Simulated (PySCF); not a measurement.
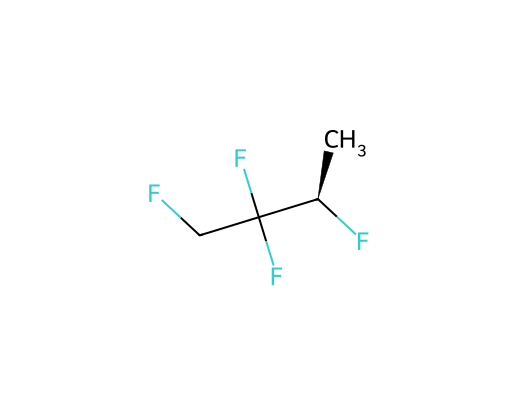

The computed structure is the end point of a GFN2-xTB optimisation. No frequency run is at hand to confirm it as a minimum. Level of theory: B3LYP/pcJ-1, gas phase (PySCF 2.14.0).

What is the dipole moment?

Answer. 0.45 D.

Give the LUMO energy (Kohn–Sham orbital) at this level.

Answer. 1.32 eV.

What is the HOMO energy (Kohn–Sham orbital)?

Answer. −9.08 eV.

Run time: the B3LYP/pcJ-1 indirect spin-spin coupling run behind this took 2.4 min (wall time) on one thread of Arm Neoverse N1. Shared host.
